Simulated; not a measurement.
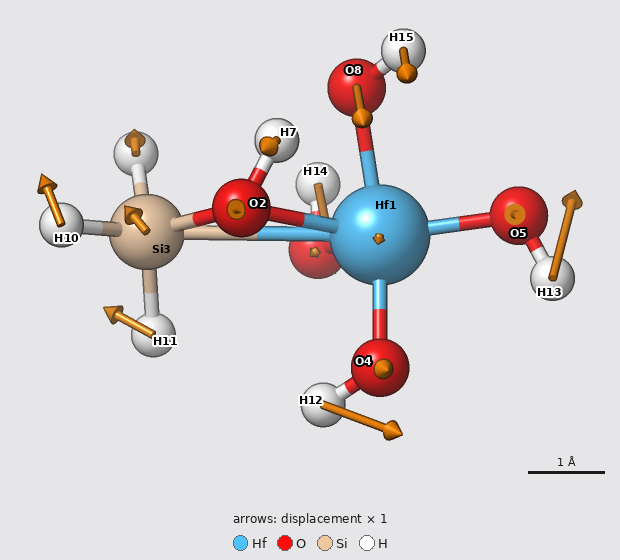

This is a constrained relaxation of HfSiH₈O₅. The starting structure is drawn; orange arrows show the displacements, at their true length. The two geometries are superimposed by the best rigid fit.

A ball-and-stick model, seen face on.

The reaction that was planned forms Hf1–O8, O2–H7 and breaks Hf1–O2, H7–O8 (atoms numbered from 1 in input order).

These are results of RKS PBE0-D4/def2-SVP, not measurements.

Input
```yaml
crystal:
  periodic: [false, false, false]
  atoms:
    - {symbol: Hf, position_ang: [-0.012400, 1.015300, -0.034200]}
    - {symbol: O, position_ang: [0.875200, -0.794000, -0.594400]}
    - {symbol: Si, position_ang: [-0.129900, -2.075300, -0.305400]}
    - {symbol: O, position_ang: [-0.707100, 1.242700, -1.764500]}
    - {symbol: O, position_ang: [0.331000, 2.839300, 0.259200]}
    - {symbol: O, position_ang: [-1.424400, 0.112200, 0.838400]}
    - {symbol: H, position_ang: [1.286000, -0.434900, 0.302900]}
    - {symbol: O, position_ang: [1.302500, 0.510000, 1.362600]}
    - {symbol: H, position_ang: [-0.208900, -2.390100, 1.123200]}
    - {symbol: H, position_ang: [0.599700, -3.155600, -0.983000]}
    - {symbol: H, position_ang: [-1.419800, -1.879600, -0.975000]}
    - {symbol: H, position_ang: [-1.295600, 0.520400, -2.008400]}
    - {symbol: H, position_ang: [-0.087100, 3.381700, -0.419200]}
    - {symbol: H, position_ang: [-1.164000, -0.003100, 1.759300]}
    - {symbol: H, position_ang: [2.054700, 1.111000, 1.438500]}
basis:
  gaussian: {orbitals: def2-SVP}
hamiltonian: {xc: pbe0, dispersion: d4}
relax: {f_tol: 0.04, max_steps: 150, escape_saddle: false, constraints: [{distance: [0, 7]}, {distance: [1, 6]}, {distance: [0, 1]}, {distance: [6, 7]}]}
```

Run as
```bash
dft run in.yaml --threads 4 --pin off --events-out ev --progress --plain --max-ram 46080MiB --backend cuda --devices 0, --max-vram 37GiB
```

Question: What happened in the run?

Answer: The energy falls by 43.0 kcal/mol in 21 accepted moves (23 points after the start). The largest force component left free by the constraints goes from 3.1 to 0.037 eV/Å. The line search rejected the trial steps at points 9, 18 of the run, counted from 0. H13 moves most after the best rigid fit: 1.74 Å. By element the largest moves are H 1.74 Å, O 1.30 Å, Si 0.57 Å, Hf 0.15 Å. Among the contacts that change: Hf1–Si3 3.105 → 3.452 Å, Hf1–H7 1.975 → 2.239 Å, Hf1–O6 1.890 → 1.999 Å, Hf1–O5 1.879 → 1.948 Å. Bond angles that change, for instance: Hf1–O5–H13 110.9° → 172.0°, Hf1–O4–H12 111.6° → 170.2°, O4–Hf1–O8 157.6° → 114.3°. Among other motions, groups turn about Hf1–O6 by about 95°. The run took about 40 s of wall time on a shared GPU.

Hardware: one NVIDIA H100 GPU, with 4 threads of AMD EPYC 7R13. The host and GPU were shared with other jobs. The program was a development build.
